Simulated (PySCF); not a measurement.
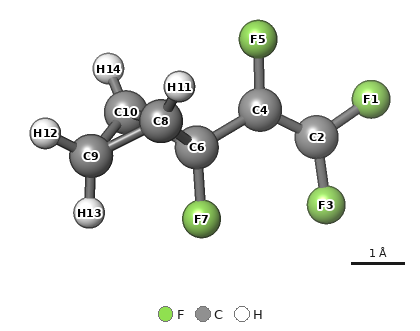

Fig. 1: The structure as given in the input (ball-and-stick view, seen at a tilt; atoms are numbered from 1 in the order of the input). Bond lengths as drawn: C–C 1.33 to 1.50 Å, C–F 1.32 to 1.37 Å and C–H 1.07 to 1.08 Å.

## Run report: C$_{6}$H$_{4}$F$_{4}$, spin–spin coupling calculation

C$_{6}$H$_{4}$F$_{4}$, computed with PBE0/LANL2DZ indirect spin-spin coupling, non-relativistic, gas phase (PySCF 2.14.0).

The run did not end well. The geometry comes from this level: GFN2-xTB.

### Output
```
start from random orthonormal orbitals
final grid: 135152 points
cycle   1  E = -576.1247733473  dE = -2.392e+02  |g| = 9.681e+00  |ddm| = 5.110e+02
cycle   2  E = -349.8230751692  dE =  2.263e+02  |g| = 8.240e+00  |ddm| = 3.175e+02
cycle   3  E = -531.4473823102  dE = -1.816e+02  |g| = 8.777e+00  |ddm| = 3.181e+02
cycle   4  E = -559.2895545527  dE = -2.784e+01  |g| = 8.254e+00  |ddm| = 2.201e+01
cycle   5  E = -559.6976559258  dE = -4.081e-01  |g| = 8.521e+00  |ddm| = 2.146e+00
cycle   6  E = -559.7095804086  dE = -1.192e-02  |g| = 8.517e+00  |ddm| = 3.818e-02
cycle   7  E = -559.6687488062  dE =  4.083e-02  |g| = 8.521e+00  |ddm| = 6.494e-02
cycle   8  E = -559.4476035821  dE =  2.211e-01  |g| = 8.538e+00  |ddm| = 3.040e-01
cycle   9  E = -559.2140849924  dE =  2.335e-01  |g| = 8.683e+00  |ddm| = 9.816e-01
cycle  10  E = -568.5701974827  dE = -9.356e+00  |g| = 8.213e+00  |ddm| = 1.569e+01
[... 53 cycles left out ...]
cycle  64  E = -554.2081540249  dE = -1.420e-01  |g| = 1.044e+01  |ddm| = 1.014e+01
cycle  65  E = -368.6155745196  dE =  1.856e+02  |g| = 8.841e+00  |ddm| = 1.778e+02
cycle  66  E = -541.6850904083  dE = -1.731e+02  |g| = 9.173e+00  |ddm| = 1.778e+02
cycle  67  E = -548.4191560915  dE = -6.734e+00  |g| = 9.321e+00  |ddm| = 9.005e+00
cycle  68  E = -546.5111107831  dE =  1.908e+00  |g| = 9.472e+00  |ddm| = 2.619e+00
cycle  69  E = -547.7392276144  dE = -1.228e+00  |g| = 9.476e+00  |ddm| = 1.887e+00
cycle  70  E = -551.6822228931  dE = -3.943e+00  |g| = 9.253e+00  |ddm| = 4.805e+00
cycle  71  E = -553.3965787619  dE = -1.714e+00  |g| = 9.327e+00  |ddm| = 1.928e+00
cycle  72  E = -553.0376620539  dE =  3.589e-01  |g| = 9.294e+00  |ddm| = 4.208e-01
cycle  73  E = -552.2161103137  dE =  8.216e-01  |g| = 9.403e+00  |ddm| = 2.724e+00
SCF not converged, last energy = -552.2161103137
```

This output came from the following input.

### Input file
```
{"job": {"kind": "j", "xc": "PBE0", "basis": "LANL2DZ", "scf": {"guess": "random", "max_cycle": 73}}, "charge": 0, "multiplicity": 1}
F      3.636392    -0.599513     0.514881
C      2.361379    -0.428414     0.830433
F      2.190394    -0.499394     2.135601
C      1.396817    -0.214419    -0.061385
F      1.734817    -0.171383    -1.366263
C     -0.049645    -0.011540     0.188541
F     -0.338143    -0.059164     1.527429
C     -0.820670     0.922467    -0.689718
C     -2.171061     0.351417    -0.384527
C     -1.045104    -0.548902    -0.790729
H     -0.486766     1.692582    -1.350214
H     -2.951813     0.520857    -1.113241
H     -2.515488     0.332200     0.640381
H     -0.941787    -1.287266    -1.555601
```

The first line tells a small driver script what to run in PySCF; the rest is the geometry in Å.

Launch command:
```bash
OMP_NUM_THREADS=1 python <driver script> task.json out
```

### Outcome

| quantity | value |
| --- | --- |
| outcome | not converged |
| total energy | −552.216110 hartree |
| HOMO | −16.00 eV |
| LUMO | −15.78 eV |
| dipole moment | 321.25 D |
| hardware | 1 CPU thread, shared host |
| wall time | 33 s |
| peak memory | 0.6 GiB |

### Diagnosis

Some settings of this run were drawn to be unusual or wrong. The run did not converge. At least one of its steps failed, so the values that rest on that step are not results.

Hardware: one thread of Arm Neoverse V1. The machine was shared with other jobs.
